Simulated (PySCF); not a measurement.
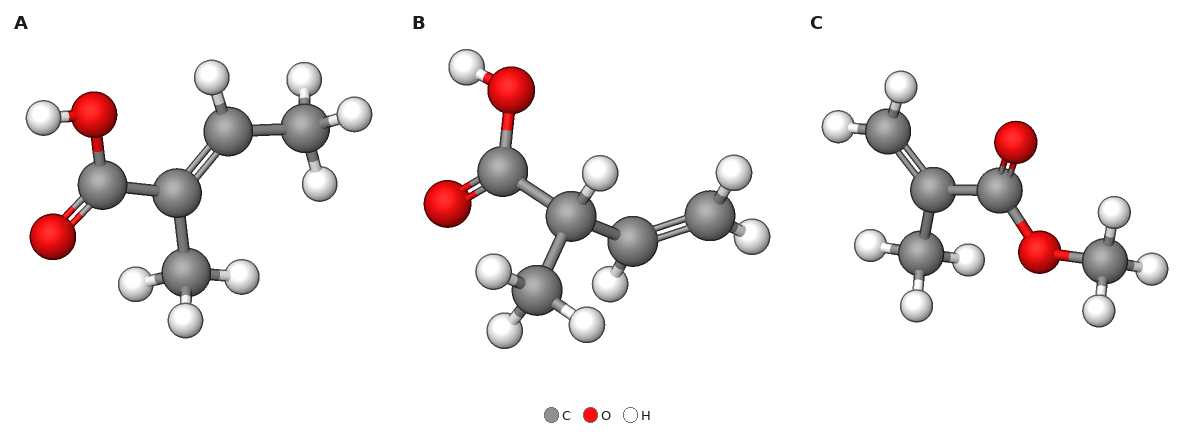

Figure drawn from computed geometries.

```xyz
15
charge 0, multiplicity 1
C    -1.9814    0.4904    0.1191
C    -0.5063    0.6673    0.1824
C     0.4361   -0.2927    0.1284
C     0.2012   -1.7645   -0.0042
C     1.8715    0.0812    0.2112
O     2.7725   -0.7228    0.1986
O     2.1045    1.4013    0.3004
H    -2.4012    1.0683   -0.7214
H    -2.4544    0.8911    1.0315
H    -2.2909   -0.5563    0.0041
H    -0.1521    1.6978    0.2863
H     0.6420   -2.3028    0.8489
H     0.7038   -2.1549   -0.9025
H    -0.8654   -2.0122   -0.0632
H     3.0675    1.4929    0.3459
```

Which panel shows the molecule in this file?

A. The file holds C5H8O2, `C/C=C(\C)C(=O)O`.

Time and hardware: 3 timed runs behind this (inputs of 15 atoms) took 65 s to 1.8 min of wall time each, on one thread (processor not recorded).
